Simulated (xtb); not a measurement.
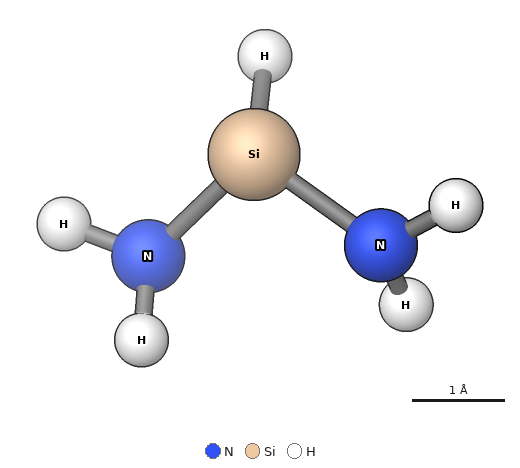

Fig. 1: The structure as given in the input (ball-and-stick view, seen at a tilt).

Frequency calculation of SiN₂H₅

- system: SiN₂H₅, multiplicity 2
- method: GFN2-xTB (xtb 6.7.1)

The geometry was optimised with GFN2-xTB.

**The program's output**
```
* xtb version 6.7.1
   ID    Z sym.   atoms
    1    7 N      1, 3
    2   14 Si     2
    3    1 H      4-8

           -------------------------------------------------
          |                Calculation Setup                |
           -------------------------------------------------

          program call               : xtb geom.xyz -u 1 --input xcontrol --hess
          coordinate file            : geom.xyz
          omp threads                :                     1

           -------------------------------------------------
          |                 G F N 2 - x T B                 |
           -------------------------------------------------

      * Hamiltonian:
        H0-scaling (s, p, d)           1.850000    2.230000    2.230000
        zeta-weighting                 0.500000
      * Dispersion:
        s8                             2.700000
        a1                             0.520000
        a2                             5.000000
        s9                             5.000000
      * Repulsion:
        kExp                           1.500000    1.000000
        rExp                           1.000000
      * Coulomb:
        alpha                          2.000000
        third order                    shell-resolved
        anisotropic                    true
        a3                             3.000000
        a5                             4.000000
        cn-shift                       1.200000
        cn-exp                         4.000000
        max-rad                        5.000000

          ...................................................
          :                      SETUP                      :
          :.................................................:
          :  # basis functions                  23          :
          :  # atomic orbitals                  22          :
          :  # shells                           12          :
          :  # electrons                        19          :
          :  max. iterations                   250          :
          :  Hamiltonian                  GFN2-xTB          :
          :  restarted?                      false          :
          :  GBSA solvation                  false          :
          :  PC potential                    false          :
          :  electronic temp.          300.0000000     K    :
          :  accuracy                    1.0000000          :
          :  -> integral cutoff          0.2500000E+02      :
          :  -> integral neglect         0.1000000E-07      :
          :  -> SCF convergence          0.1000000E-05 Eh   :
          :  -> wf. convergence          0.1000000E-03 e    :
          :  Broyden damping             0.4000000          :
          :  net charge                          0          :
          :  unpaired electrons                  1          :
          ...................................................

 iter      E             dE          RMSdq      gap      omega  full diag
   1    -10.1557536 -0.101558E+02  0.437E+00    3.26       0.0  T
   2    -10.1878179 -0.320643E-01  0.400E+00    3.37       1.0  T
   3    -10.1956137 -0.779575E-02  0.265E+00    3.40       1.0  T
   4    -10.1963698 -0.756051E-03  0.794E-01    3.52       1.0  T
   5    -10.1963194  0.503756E-04  0.404E-01    3.55       1.0  T
   6    -10.1964537 -0.134368E-03  0.921E-02    3.55       1.0  T
   7    -10.1964694 -0.156423E-04  0.517E-02    3.55       1.0  T
   8    -10.1964754 -0.601159E-05  0.238E-02    3.55       1.5  T
   9    -10.1964767 -0.134723E-05  0.790E-03    3.55       4.5  T
  10    -10.1964769 -0.185654E-06  0.231E-03    3.55      15.3  T
  11    -10.1964769 -0.128162E-07  0.802E-04    3.55      44.1  T
  12    -10.1964769 -0.978860E-09  0.134E-04    3.55     263.3  T

   *** convergence criteria satisfied after 12 iterations ***

         #    Occupation            Energy/Eh            Energy/eV
      -------------------------------------------------------------
         1        2.0000           -0.6818611             -18.5544
       ...           ...                  ...                  ...
         4        2.0000           -0.5018905             -13.6571
         5        2.0000           -0.4932227             -13.4213
         6        2.0000           -0.4412843             -12.0080
         7        2.0000           -0.4243075             -11.5460
         8        2.0000           -0.3864380             -10.5155
         9        2.0000           -0.3691240             -10.0444
        10        1.0000           -0.2579922              -7.0203 (HOMO)
        11                         -0.1274560              -3.4683 (LUMO)
        12                         -0.1198101              -3.2602
        13                         -0.0465720              -1.2673
        14                          0.0136140               0.3705
        15                          0.0295515               0.8041
       ...                                ...                  ...
        22                          0.7278715              19.8064
      -------------------------------------------------------------
                  HL-Gap            0.1305362 Eh            3.5521 eV
             Fermi-level           -0.2531411 Eh           -6.8883 eV

 SCC (total)                   0 d,  0 h,  0 min,  0.008 sec
 SCC setup                      ...        0 min,  0.000 sec (  1.626%)
 Dispersion                     ...        0 min,  0.000 sec (  0.671%)
 classical contributions        ...        0 min,  0.000 sec (  0.262%)
 integral evaluation            ...        0 min,  0.001 sec ( 13.387%)
 iterations                     ...        0 min,  0.004 sec ( 54.883%)
 molecular gradient             ...        0 min,  0.002 sec ( 25.891%)
 printout                       ...        0 min,  0.000 sec (  3.026%)

         :::::::::::::::::::::::::::::::::::::::::::::::::::::
         ::                     SUMMARY                     ::
         :::::::::::::::::::::::::::::::::::::::::::::::::::::
         :: total energy             -10.080531285123 Eh    ::
         :: gradient norm              0.000125769872 Eh/a0 ::
         :: HOMO-LUMO gap              3.552070760110 eV    ::
         ::.................................................::
         :: SCC energy               -10.196476132665 Eh    ::
         :: -> isotropic ES            0.032483963573 Eh    ::
         :: -> anisotropic ES          0.001553164484 Eh    ::
         :: -> anisotropic XC          0.003949566854 Eh    ::
         :: -> dispersion             -0.003606512555 Eh    ::
         :: repulsion energy           0.115944847542 Eh    ::
         :: add. restraining           0.000000000000 Eh    ::
         :: total charge              -0.000000000000 e     ::
         :::::::::::::::::::::::::::::::::::::::::::::::::::::

           -------------------------------------------------
          |                Numerical Hessian                |
           -------------------------------------------------
step length          :   0.00500
SCC accuracy         :   0.30000
Hessian scale factor :   1.00000
frozen atoms in %    :   0.00000    0
RMS gradient         :   0.00013
estimated CPU  time      0.00 min

writing file <hessian>.

 projected vibrational frequencies (cm⁻¹)
eigval :       -0.00    -0.00    -0.00     0.00     0.00     0.00
eigval :      196.80   211.79   238.93   534.39   541.22   589.08
eigval :      619.63   797.04   801.12   872.03   912.61  1516.61
eigval :     1530.55  2176.10  3376.44  3481.07  3507.58  3520.00
           -------------------------------------------------
          |                Property Printout                |
           -------------------------------------------------

    * Orbital Energies and Occupations

         #    Occupation            Energy/Eh            Energy/eV
      -------------------------------------------------------------
         1        2.0000           -0.6818611             -18.5544
         2        2.0000           -0.5737835             -15.6134
         3        2.0000           -0.5503821             -14.9767
         4        2.0000           -0.5018900             -13.6571
         5        2.0000           -0.4932224             -13.4213
         6        2.0000           -0.4412844             -12.0080
         7        2.0000           -0.4243077             -11.5460
         8        2.0000           -0.3864375             -10.5155
         9        2.0000           -0.3691238             -10.0444
        10        1.0000           -0.2579928              -7.0203 (HOMO)
        11                         -0.1274564              -3.4683 (LUMO)
        12                         -0.1198103              -3.2602
        13                         -0.0465721              -1.2673
        14                          0.0136141               0.3705
        15                          0.0295516               0.8041
        16                          0.1045350               2.8445
        17                          0.1455451               3.9605
        18                          0.2357808               6.4159
        19                          0.2526352               6.8746
        20                          0.4875378              13.2666
        21                          0.6475060              17.6195
        22                          0.7278713              19.8064
      -------------------------------------------------------------
                  HL-Gap            0.1305364 Eh            3.5521 eV
             Fermi-level           -0.2531415 Eh           -6.8883 eV

     #   Z          covCN         q      C6AA      α(0)
     1   7 N        2.541    -0.411    30.703     8.229
     2  14 Si       2.559     0.376   180.924    29.508
     3   7 N        2.541    -0.416    30.853     8.249
     4   1 H        0.861     0.137     1.493     1.914
     5   1 H        0.861     0.128     1.564     1.959
     6   1 H        0.917    -0.084     5.035     3.510
     7   1 H        0.861     0.142     1.457     1.891
     8   1 H        0.861     0.128     1.563     1.959

 Mol. C6AA /au·bohr⁶  :        976.273112
 Mol. C8AA /au·bohr⁸  :      35332.324438
 Mol. α(0) /au        :         57.217429

Wiberg/Mayer (AO) data.
largest (>0.10) Wiberg bond orders for each atom

 ---------------------------------------------------------------------------
     #   Z sym  total        # sym  WBO       # sym  WBO       # sym  WBO
 ---------------------------------------------------------------------------
     1   7 N    3.165 --     2 Si   1.120     5 H    0.980     4 H    0.963
     2  14 Si   3.136 --     1 N    1.120     3 N    1.117     6 H    0.878
     3   7 N    3.175 --     2 Si   1.117     8 H    0.982     7 H    0.974
     4   1 H    0.981 --     1 N    0.963
     5   1 H    0.984 --     1 N    0.980
     6   1 H    0.989 --     2 Si   0.878
     7   1 H    0.980 --     3 N    0.974
     8   1 H    0.984 --     3 N    0.982
 ---------------------------------------------------------------------------

Topologies differ in total number of bonds
Writing topology from bond orders to xtbtopo.mol

molecular dipole:
                 x           y           z       tot (Debye)
 q only:        0.207       0.161      -0.148
   full:       -0.093      -0.058       0.084       0.351
molecular quadrupole (traceless):
                xx          xy          yy          xz          yz          zz
 q only:        1.400      -0.238       0.587      -0.346      -0.454      -1.987
  q+dip:        1.720      -2.432       1.001       0.608       0.310      -2.720
   full:        2.165      -3.075       1.496       1.115      -0.143      -3.661

           -------------------------------------------------
          |               Frequency Printout                |
           -------------------------------------------------
 projected vibrational frequencies (cm⁻¹)
eigval :       -0.00    -0.00    -0.00     0.00     0.00     0.00
eigval :      196.80   211.79   238.93   534.39   541.22   589.08
eigval :      619.63   797.04   801.12   872.03   912.61  1516.61
eigval :     1530.55  2176.10  3376.44  3481.07  3507.58  3520.00
Molecule has no symmetry elements
It seems to be the C1 point group
 reduced masses (amu)
   1: 12.61   2: 18.27   3: 11.59   4: 19.87   5: 18.67   6: 15.74   7:  2.48   8:  3.32
   9: 12.00  10:  2.82  11:  3.63  12:  4.50  13:  2.70  14:  3.68  15:  7.20  16: 12.80
  17: 17.61  18:  2.40  19:  2.36  20:  1.88  21:  1.71  22:  1.56  23:  1.92  24:  2.09
 IR intensities (km·mol⁻¹)
   1:  0.02   2:  0.05   3:  0.13   4:  0.02   5:  0.01   6:  0.06   7: 12.45   8: 10.59
   9:  7.65  10:152.26  11: 77.10  12:202.36  13: 96.17  14: 42.81  15: 10.22  16:156.65
  17:209.35  18: 35.99  19: 29.71  20:373.12  21: 20.21  22:  1.91  23:  1.56  24:  2.83
 Raman intensities (Ä⁴*amu⁻¹)
   1:  0.00   2:  0.00   3:  0.00   4:  0.00   5:  0.00   6:  0.00   7:  0.00   8:  0.00
   9:  0.00  10:  0.00  11:  0.00  12:  0.00  13:  0.00  14:  0.00  15:  0.00  16:  0.00
  17:  0.00  18:  0.00  19:  0.00  20:  0.00  21:  0.00  22:  0.00  23:  0.00  24:  0.00
 output can be read by thermo (or use thermo option).
 writing <g98.out> molden fake output.
 recommended (thermochemical) frequency scaling factor: 1.0
           -------------------------------------------------
          |             Thermodynamic Functions             |
           -------------------------------------------------

c1  symmetry found (for desy threshold:  0.30E+00) used in thermo

          ...................................................
          :                      SETUP                      :
          :.................................................:
          :  # frequencies                          18      :
          :  # imaginary freq.                       0      :
          :  linear?                             false      :
          :  only rotor calc.                    false      :
          :  symmetry                               c1      :
          :  rotational number                       1      :
          :  scaling factor                  1.0000000      :
          :  rotor cutoff                   50.0000000 cm⁻¹ :
          :  imag. cutoff                  -20.0000000 cm⁻¹ :
          :.................................................:

    mode    ω/cm⁻¹     T·S(HO)/kcal·mol⁻¹    T·S(FR)/kcal·mol⁻¹   T·S(vib)
   ------------------------------------------------------------------------
       1    196.80    -0.64484 ( 99.59%)    -0.65023 (  0.41%)    -0.64487
       2    211.79    -0.60472 ( 99.69%)    -0.62852 (  0.31%)    -0.60479
       3    238.93    -0.53989 ( 99.81%)    -0.59283 (  0.19%)    -0.53999
   ------------------------------------------------------------------------

   temp. (K)  partition function   enthalpy   heat capacity  entropy
                                   cal/mol     cal/K/mol   cal/K/mol   J/K/mol
 298.15  VIB   5.22                 1631.099     12.290      8.756
         ROT  0.287E+05              888.752      2.981     23.376
         INT  0.150E+06             2519.851     15.271     32.132
         TR   0.463E+27             1481.254      4.968     38.234
         TOT                        4001.1052    20.2394    70.3664   294.4132

       T/K    H(0)-H(T)+PV         H(T)/Eh          T*S/Eh         G(T)/Eh
   ------------------------------------------------------------------------
    298.15    0.637617E-02    0.642939E-01    0.334334E-01    0.308606E-01
   ------------------------------------------------------------------------

         :::::::::::::::::::::::::::::::::::::::::::::::::::::
         ::                  THERMODYNAMIC                  ::
         :::::::::::::::::::::::::::::::::::::::::::::::::::::
         :: total free energy         -10.049670709013 Eh   ::
         ::.................................................::
         :: total energy              -10.080531285142 Eh   ::
         :: zero point energy           0.057917771595 Eh   ::
         :: G(RRHO) w/o ZPVE           -0.027057195466 Eh   ::
         :: G(RRHO) contrib.            0.030860576129 Eh   ::
         :::::::::::::::::::::::::::::::::::::::::::::::::::::

           -------------------------------------------------
          | TOTAL ENERGY              -10.080531285142 Eh   |
          | TOTAL ENTHALPY            -10.016237346537 Eh   |
          | TOTAL FREE ENERGY         -10.049670709013 Eh   |
          | GRADIENT NORM               0.000125588005 Eh/α |
          | HOMO-LUMO GAP               3.552075514823 eV   |
           -------------------------------------------------

------------------------------------------------------------------------
------------------------------------------------------------------------
 total:
 *  cpu-time:     0 d,  0 h,  0 min,  0.278 sec
 * ratio c/w:     0.989 speedup
 SCF:
 *  cpu-time:     0 d,  0 h,  0 min,  0.008 sec
 * ratio c/w:     0.989 speedup
 analytical hessian:
 *  cpu-time:     0 d,  0 h,  0 min,  0.249 sec
 * ratio c/w:     0.990 speedup
```

**File vibspectrum**
```
$vibrational spectrum
#  mode     symmetry     wave number   IR intensity    selection rules
#                         cm**(-1)      (km*mol⁻¹)        IR
     1                      -0.00         0.00000          -
     2                      -0.00         0.00000          -
     3                      -0.00         0.00000          -
     4                       0.00         0.00000          -
     5                       0.00         0.00000          -
     6                       0.00         0.00000          -
     7        a            196.80        12.44690         YES
     8        a            211.79        10.59474         YES
     9        a            238.93         7.64857         YES
    10        a            534.39       152.25588         YES
    11        a            541.22        77.10168         YES
    12        a            589.08       202.35880         YES
    13        a            619.63        96.17318         YES
    14        a            797.04        42.81471         YES
    15        a            801.12        10.21604         YES
    16        a            872.03       156.65137         YES
    17        a            912.61       209.35149         YES
    18        a           1516.61        35.98592         YES
    19        a           1530.55        29.71019         YES
    20        a           2176.10       373.12434         YES
    21        a           3376.44        20.21142         YES
    22        a           3481.07         1.90970         YES
    23        a           3507.58         1.55924         YES
    24        a           3520.00         2.82667         YES
$end
```

**Standard error**
```
normal termination of xtb
```

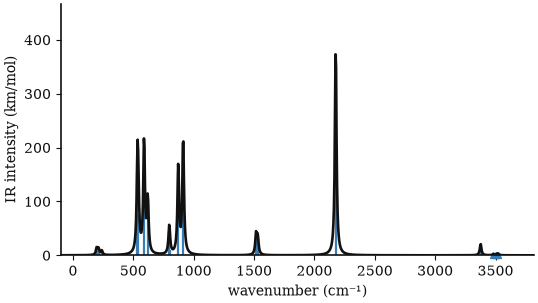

Fig. 2: Harmonic infrared spectrum, unscaled: sticks (degenerate modes added up, dark ones marked on the axis) with a Lorentzian envelope of 16 cm⁻¹ full width, scaled to the tallest stick. 18 modes from 197 to 3520 cm⁻¹, none imaginary. The strongest line is at 2176 cm⁻¹ (373 km/mol).

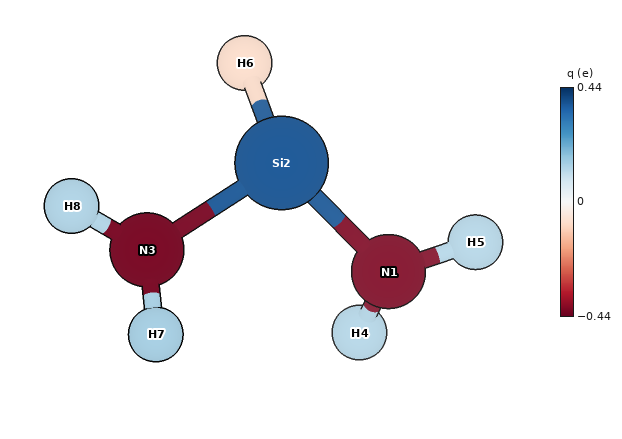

Fig. 3: Mulliken charges, as the colour of each atom (ball-and-stick view, seen at a tilt; atoms are numbered from 1 in the order of the input). By element: N −0.42 to −0.41, Si +0.38 and H −0.08 to +0.14 e.

This output came from the following input.

**The input (geom.xyz)**
```
8
start
N     -0.95665600     0.56170500    -0.87007000
Si     0.54691500     0.59842300    -0.02417900
N      0.75735200    -1.04145700     0.50094800
H     -1.71953200     0.05833800    -0.43455500
H     -1.29832000     1.41991700    -1.26968400
H      0.62848000     1.39354300     1.20633200
H      0.52646700    -1.77313200    -0.15196300
H      1.60709400    -1.27443800     0.98727200
```

**File xcontrol**
```
$symmetry
   desy=0.3
$end
```

Run as:
```bash
xtb geom.xyz -u 1 --input xcontrol --hess > xtb.out
```

**Results in brief**

- outcome: converged
- electrons treated: 19
- total energy: −10.080531 hartree
- dispersion energy: −0.003607 hartree
- basis functions: 23
- zero-point energy: 0.057918 hartree
- dipole moment: 0.35 D
- wavenumbers, lowest and highest: 197 and 3520 cm⁻¹
- hardware: 1 thread of Intel Xeon @ 2.50GHz (Skylake/Cascade Lake), 189 GiB of memory available, shared host
- peak memory: 0.071 GiB

**Remarks**

The record of the run, not the program, notes: no spin polarisation: high-spin states lie too high.
